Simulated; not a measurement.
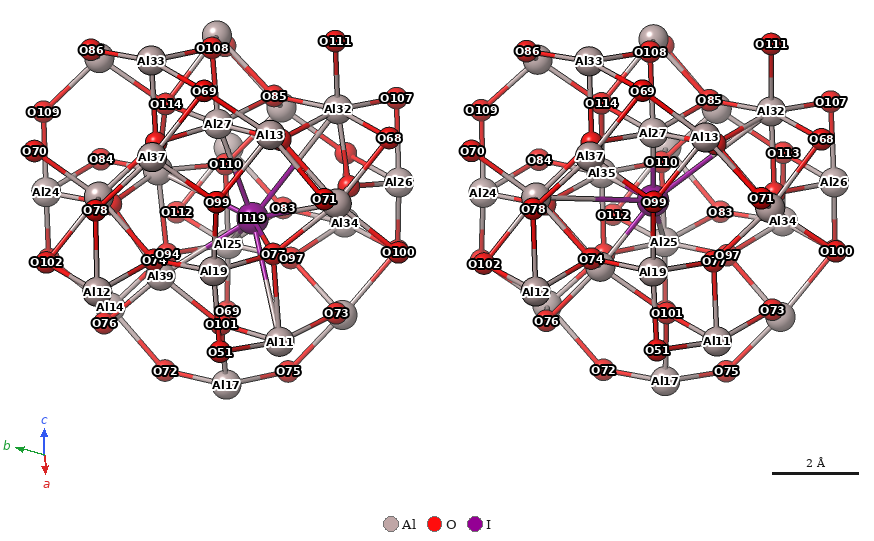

Two geometries of a defect cell of composition Al47O71I, drawn at one scale. One is the start of a relaxation, the other its converged end. The picture is a ball-and-stick view of the atoms within 5.0 Å of the atom that moves most (axes of the cell of the calculation (origin shifted)), seen from a free direction.

Theory: DFT, PBEsol, PAW, plane waves. (plane-wave cutoff 420 eV; k-point mesh 1 × 1 × 1; mesh shifted by (0.25, 0.25, 0.25); no spin polarisation; atoms relaxed in a fixed cell; force threshold 0.03 eV/Å; at most 80 steps)

**Which geometry has the lower energy?**

The left one is the relaxed one. The energy falls by 17.492 eV per cell of the calculation in 13 geometry steps. Largest force component: 24 eV/Å at the start, 0.016 eV/Å at the end. The largest move is that of the I atom, 0.95 Å roughly along [−1 −3 −1]. Largest moves by element: I 0.95 Å, O 0.36 Å, Al 0.26 Å. The lattice vectors keep their values. Among the contacts that change: Al–I 1.958 → 2.880 Å, I–O 2.537 → 3.344 Å, I–O 2.617 → 3.402 Å, Al–I 3.244 → 4.024 Å. New bonds form: I–O (2.74 → 2.07 Å). Bond angles that change, for instance: Al–I–Al 132.2° → 100.4°, Al–I–Al 93.9° → 67.8°, O–Al–I 91.7° → 67.4°. The run took 8.9 min on 7 threads of Arm Neoverse-V2, peak memory 2.6 GiB.
